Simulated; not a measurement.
# CH5NO2Si (SMILES N[SiH2]C(=O)O): what the fields show

```yaml
atoms:
  - { symbol: N, position_ang: [0.9962, 1.2339, 0.0310] }
  - { symbol: Si, position_ang: [0.2945, -0.1330, 0.8845] }
  - { symbol: C, position_ang: [-0.8777, -0.9083, -0.4371] }
  - { symbol: O, position_ang: [-1.5639, -1.8786, -0.2655] }
  - { symbol: O, position_ang: [-0.8500, -0.2350, -1.5953] }
  - { symbol: H, position_ang: [0.7494, 2.1707, 0.3360] }
  - { symbol: H, position_ang: [1.9860, 1.2041, -0.1949] }
  - { symbol: H, position_ang: [1.3398, -1.1184, 1.2782] }
  - { symbol: H, position_ang: [-0.4947, 0.3154, 2.0655] }
  - { symbol: H, position_ang: [-0.2168, 0.5027, -1.4667] }
```

Theory: RKS PBE0-D4/def2-SVP.

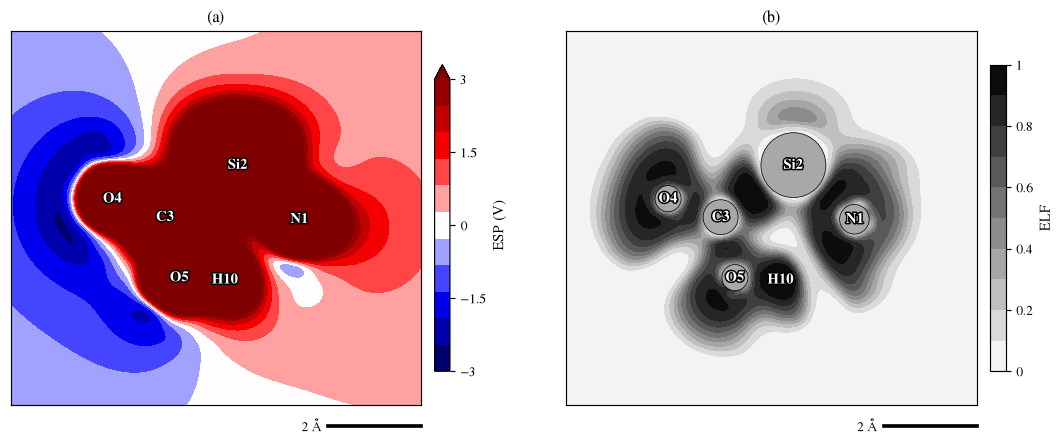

Figure 1. (a) electrostatic potential; (b) electron localisation function on the plane of atoms Si2, C3 and O4. Grey discs cover the atomic cores in the ELF map.

**Describe what can be read from this map.**

- The plane passes through N, Si, C, O and H nuclei.
- C–O (1.20 Å): the ELF peaks at about 0.85 between the atoms: a short, multiple covalent bond.
- Si–N (1.76 Å): the ELF peaks at about 0.90 between the atoms; a polar covalent bond.
- C–Si (1.93 Å): the ELF peaks at about 1 between the atoms (a shared electron pair).
- O–H (0.98 Å): the ELF climbs to about 1 towards the hydrogen, as it does in any bond to H; a covalent bond by its length.
- C–O (1.34 Å): the ELF peaks at about 0.90 between the atoms; a polar covalent bond.
- The ELF also peaks beside O5 and O4, away from the bonds: lone-pair regions.
- In this plane, outside the dense part of the molecule, the potential is most negative (−2.5 V) near O4.

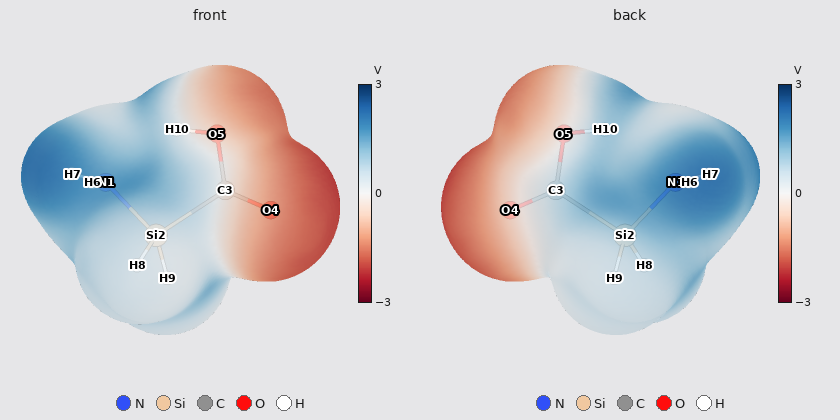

Figure 2. The molecular electrostatic potential painted on the density surface at 0.002 e/bohr³, seen from the front and from behind; the colour scale runs from red (negative) to blue (positive).

**Which sites attract a positive test charge, and which a negative one?**

A positive charge is drawn to the negative regions and a negative charge to the positive ones. The most negative region (about −2.1 V) lies over O4, the most positive (about +2.2 V) over H6 and H7. O4 is a likely acceptor of a hydrogen bond.

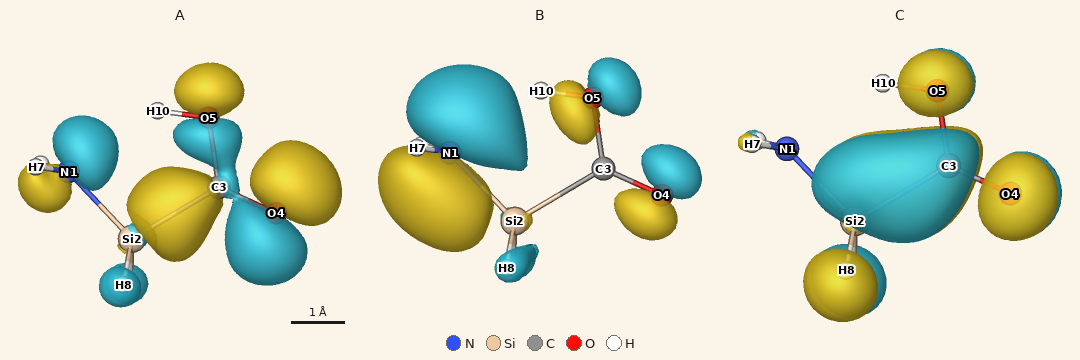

Figure 3. Three frontier orbitals at ±0.1 Å⁻³ᐟ² (yellow and cyan are the two phases), in no order.

**Which picture is the HOMO−1, the HOMO and the LUMO?**

B is the HOMO−1 (−8.73 eV). It lies mainly on N1 (about 60 %). A is the HOMO (−6.97 eV). Its weight (Hirshfeld) is mainly on O4 (about 50 %), C3 (about 15 %), Si2 (about 10 %), O5 (about 10 %) and N1 (about 10 %). C is the LUMO (−0.27 eV). Its weight (Hirshfeld) is mainly on C3 (about 30 %), Si2 (about 20 %), O4 (about 20 %) and O5 (about 10 %).

**What is the HOMO–LUMO gap?**

6.70 eV between the orbital energies.

Cost: the PBE0-D4/def2-SVP relaxation behind this (10 atoms in its input) took 37 s (wall time) on 2 threads of Arm Neoverse V1, with a peak memory of 0.2 GiB. The command was `dft run input.yaml --threads 2 --pin off --max-ram 3072MiB --backend cpu --events-out ev --progress --plain --runs-dir out`. The host was shared, and the program was a development build.
